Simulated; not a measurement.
# Phonon dispersion of AlH₃

AlH₃ in the cubic space group Pm3̄m; a = 3.384 Å. Frequencies computed with LDA by linear response on a 4 × 4 × 4 mesh of wavevectors (a plane-wave cutoff of 844 eV and 12 × 12 × 12 k-points), at the computed lattice constants.

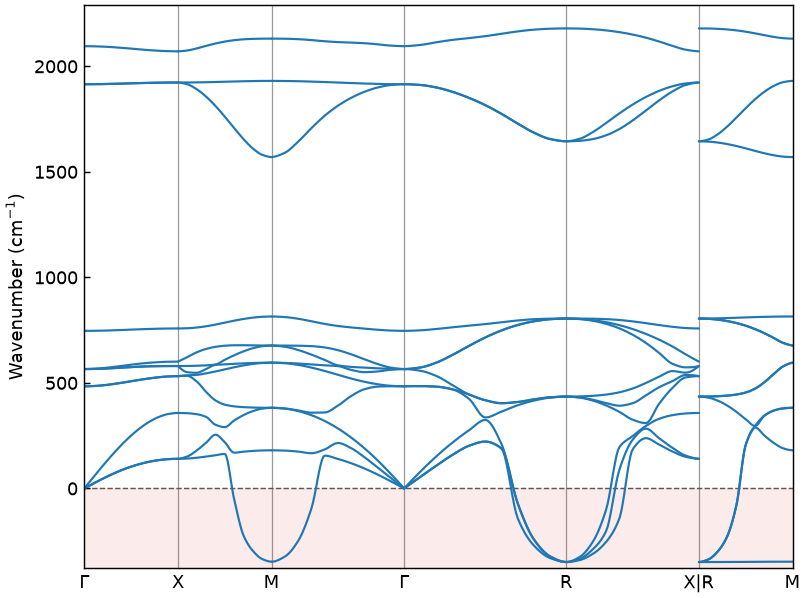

Imaginary frequencies are drawn below zero, as usual. Three branches dip below zero; the softest mode has 349i cm⁻¹, at R. In the harmonic approximation the energy therefore falls when the atoms are displaced along that mode, so this structure of AlH₃ isn't a minimum of the energy with LDA. In it H has 100 % of the kinetic energy. Interpolated over the whole Brillouin zone, roughly 3 % of the modes are imaginary.

The structure was drawn up for calculations; no measured crystal of this kind stands behind it.

The run (DFPT phonons, LDA, AlH3, 4 atoms, k-mesh 12×12×12, cutoff 843.6 eV, q-mesh 4×4×4) took 20 min on 2 threads of Arm Neoverse N1, shared host.
